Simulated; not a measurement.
# Bands of BaHfO₃ along high-symmetry lines

BaHfO₃ in the cubic space group Pm3̄m, a = 4.121 Å. The bands below were calculated with the LDA functional (a plane-wave cutoff of 420 eV and 6 × 6 × 6 k-points). Dots are the computed points. Zero is the top of the valence band.

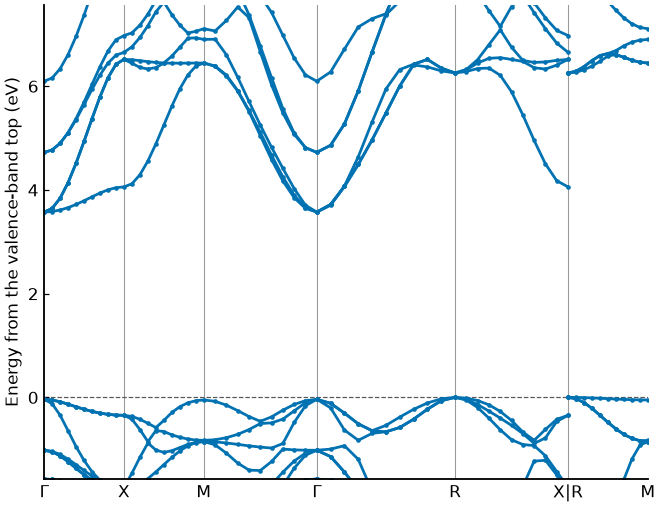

Along this path the valence-band top lies at R and the conduction-band bottom at Γ. That makes an indirect gap of 3.57 eV. Vertical transitions start at 3.61 eV, at Γ. Gaps from LDA tend to fall short of measured ones, often by a third or more. Spin–orbit coupling is left out; with Hf in the crystal it would split and shift some of these bands, gaps included.

Cost of the run (SCF and bands, LDA, BaHfO3, 5 atoms, k-mesh 6×6×6, cutoff 420 eV): 2.9 s of wall time on 4 threads of Arm Neoverse V2, shared host.
